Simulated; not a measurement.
CH₂BO (SMILES [BH2-]=C=O) (charge −1)

The calculation's input:

```
crystal:
  periodic: [false, false, false]
  atoms:
    - symbol: C
      position_ang: [-0.754040, 1.546832, -1.489174]
    - symbol: B
      position_ang: [-1.503552, 0.953502, -2.549434]
    - symbol: O
      position_ang: [-0.124491, 2.045004, -0.598041]
    - symbol: H
      position_ang: [-1.097469, -0.086346, -3.040290]
    - symbol: H
      position_ang: [-2.522152, 1.508227, -2.926002]
basis:
  gaussian: {orbitals: def2-TZVPD}
total_charge: -1
magnetization: {spin_polarized: false}
hamiltonian: {xc: pbe0}
output: {forces: true, orbitals: {seedname: orbitals}}
```

Command:

```sh
dft run input.yaml --threads 1 --pin off --max-ram 2610MiB --events-out events.jsonl --progress --plain --runs-dir runs
```

Geometry: PBE0-D3(BJ)/def2-SVPD; the highest occupied orbital lies above zero, a sign that basis and functional describe the outermost electron poorly.

Computed with an electronic-structure code, isolated molecule in a Gaussian basis; Kohn-Sham density functional theory, functional PBE0.

**What will maps of the electron density and electron localisation function show?**

C–O (1.20 Å): the density is about 3.4 e/Å³ at the midpoint; the ELF peaks at about 0.85 between the atoms; a multiple bond.
C–B (1.43 Å): ρ is about 1.6 e/Å³ halfway; the ELF peaks at about 0.90 between the atoms (a covalent bond).
B–H (1.22 Å): the density is about 1.1 e/Å³ at the midpoint; the ELF climbs to about 1 towards the hydrogen, as it does in any bond to H; a covalent bond by its length.

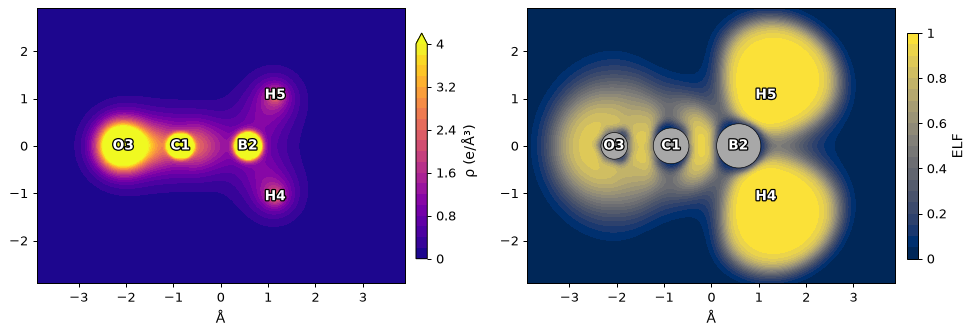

Computed electron density and electron localisation function on the molecular plane, in this order. Grey discs cover the atomic cores in the ELF map. 

Timing: the run behind this (5 atoms in its input) took 2.6 s of wall time on one thread of Arm Neoverse V1. The host was shared, so the time is rough. The program was a development build.
